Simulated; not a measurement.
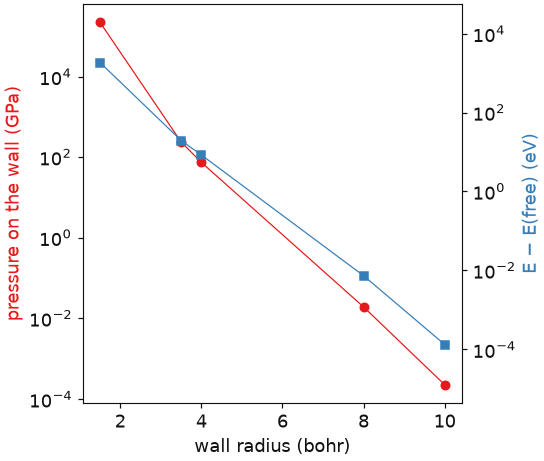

Rf²⁺ (Z = 104, 102 electrons); electrons: [Rn] 5f14 7s2. It is put inside a hard spherical wall of varying radius. Computed with the in-house radial solver: scalar-relativistic Kohn-Sham, PBEsol, spin-polarised, spherical densities, finite nucleus. The plot shows the pressure on the wall (left axis) and the energy above the free species (right axis).

### How do pressure and energy grow as the wall closes in?

The pressure grows from 0.00023 GPa at 10 bohr through 74 GPa at 4 bohr to 220000 GPa at 1.5 bohr, and the energy above the free species from 0.000133 eV through 8.40 eV to 1847 eV. The pressure is −dE/dV with V = 4πR³/3.

Cost: 8 timed runs behind this took 0.24 to 0.3 s of wall time each (median 0.29 s), on one thread (processor not recorded).
